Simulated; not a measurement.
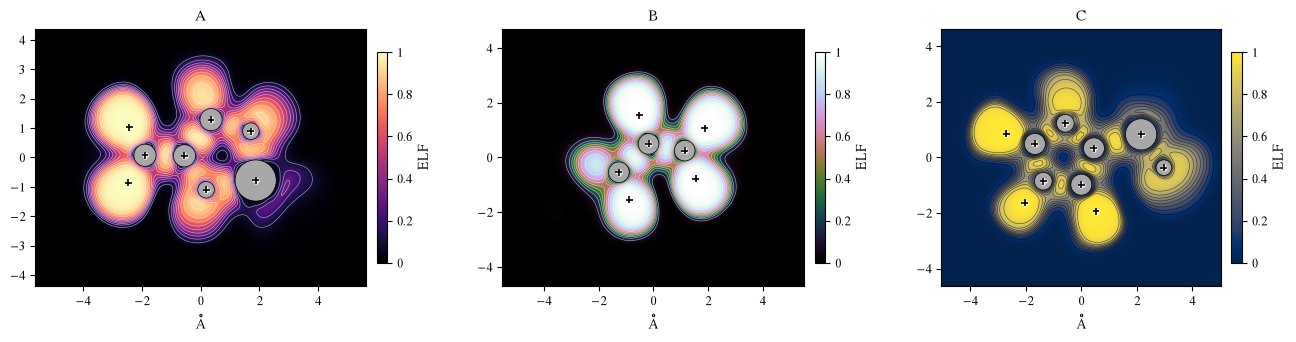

The ELF of 3 systems, each on a plane through atoms (crosses mark nuclei in the plane; grey discs cover the cores).

Computed with an electronic-structure code, isolated molecule in a Gaussian basis; Kohn-Sham density functional theory, functional PBE0.

System 1: C4H9FSi, the plane of atoms C1, C2 and H9. Geometry: PBE-D3(BJ)/def2-SVP.

```yaml
atoms:
  - { symbol: C, position_ang: [-1.1734, -2.0946, -0.3586] }
  - { symbol: C, position_ang: [-0.5034, -1.0586, -0.8993] }
  - { symbol: C, position_ang: [-1.1140, 0.2139, -1.4048] }
  - { symbol: C, position_ang: [-1.9730, 1.2969, 1.3793] }
  - { symbol: F, position_ang: [-1.3897, 3.0146, -0.8407] }
  - { symbol: Si, position_ang: [-0.9122, 1.6036, -0.1317] }
  - { symbol: H, position_ang: [-0.6459, -2.9816, 0.0241] }
  - { symbol: H, position_ang: [-2.2743, -2.0957, -0.2890] }
  - { symbol: H, position_ang: [0.6004, -1.1126, -0.9412] }
  - { symbol: H, position_ang: [-0.6340, 0.5488, -2.3496] }
  - { symbol: H, position_ang: [-2.2004, 0.0935, -1.6049] }
  - { symbol: H, position_ang: [0.5390, 1.7642, 0.2295] }
  - { symbol: H, position_ang: [-1.6996, 0.3263, 1.8412] }
  - { symbol: H, position_ang: [-3.0462, 1.2559, 1.1023] }
  - { symbol: H, position_ang: [-1.8403, 2.0939, 2.1377] }
```

System 2: C3H7NO2Si, the plane of atoms O5, Si7 and O6. Geometry: PBE-D3(BJ)/def2-SVP.

```xyz
14

C     1.0723   -1.0743   -1.1166
C    -0.1683   -0.5770   -0.9577
C    -0.5151    0.8901   -0.6730
N    -3.6315   -0.9998    0.6622
O    -1.8921    0.9829   -0.3212
O    -1.2990   -1.3447   -1.0483
Si   -2.7127   -0.4498   -0.6633
H     1.9451   -0.4131   -1.0265
H     1.2277   -2.1372   -1.3461
H    -0.3108    1.5154   -1.5735
H     0.1096    1.2894    0.1548
H    -3.6266   -0.4293   -1.8424
H    -3.2601   -1.0939    1.6085
H    -4.5382   -1.4506    0.5395
```

System 3: C3H4N2O3S, the plane of atoms C2, N4 and C3. Geometry: PBE-D3(BJ)/def2-SVP.

```xyz
13

C     0.7071   -0.3642   -0.5594
C     1.9717   -0.0173   -1.0115
C     1.7190    0.3761    1.1638
N     2.6068    0.4536    0.1148
N     0.5557   -0.1208    0.7802
O    -1.0664   -2.3027   -0.8983
O    -1.7670    0.0749   -1.4033
O    -0.1455   -1.0252   -2.9454
S    -0.5817   -1.0754   -1.5470
H     2.4334   -0.0679   -2.0014
H     3.5681    0.7967    0.1585
H     1.9805    0.6979    2.1800
H    -2.1856   -0.0884   -0.5295
```

**Which map belongs to which system?**

Panel A is system 2, C3H7NO2Si: the plane holds C, O, Si and H. C–C (1.35 Å): the ELF peaks at about 0.95 between the atoms, as expected for a covalent bond. Panel B is system 1, C4H9FSi: the plane holds C and H. C–C (1.35 Å): the ELF peaks at about 0.90 between the atoms: localised, covalent bonding. Panel C is system 3, C3H4N2O3S: the plane holds C, N, O, S and H. C–N (1.32 Å): the ELF peaks at about 0.90 between the atoms, as expected for localised, covalent bonding.

Timing: 3 timed runs behind this (inputs of 13 to 15 atoms) took 3.6 to 9.3 s of wall time each, on 4 threads of Arm Neoverse V1 or Arm Neoverse V2. Launch command: `dft run input.yaml --threads 4 --pin off --max-ram 7830MiB --events-out events.jsonl --progress --plain --runs-dir runs`. The hosts were shared, so the times are rough. The program was a development build.
